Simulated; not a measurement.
# Where Y sits on Au(111)

Y atoms on one face of an Au(111) slab of four planes, one for every nine atoms of the outermost plane. The atoms were relaxed with PBE. Deeper planes are drawn paler.

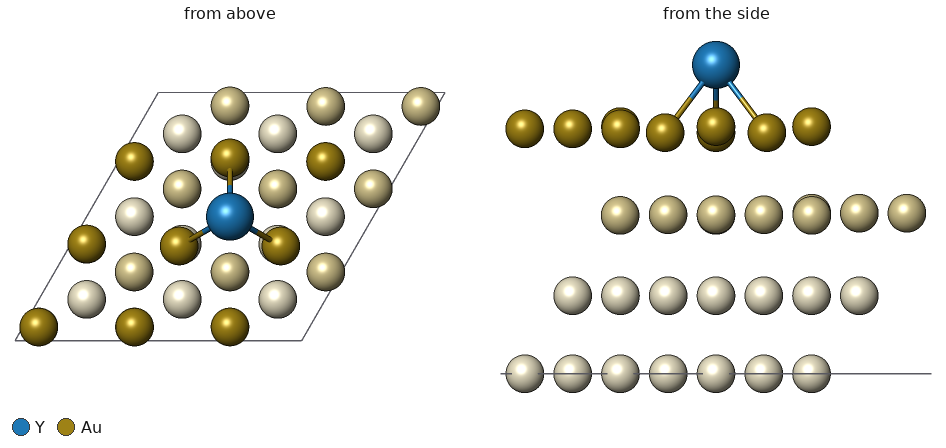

Each Y sits in a hollow between three atoms, 1.95 Å above the outermost plane of Au, with Y–Au distances of 2.71 Å. No atom of the second plane lies below it, which makes it the fcc hollow. Whether another site would be lower in energy isn't told by this run.

Cost of the run (relaxation of atoms, PBE, YAu36, 37 atoms, k-mesh 4×4×1, cutoff 420 eV): 25 min of wall time on 4 threads of Arm Neoverse V1, shared host.
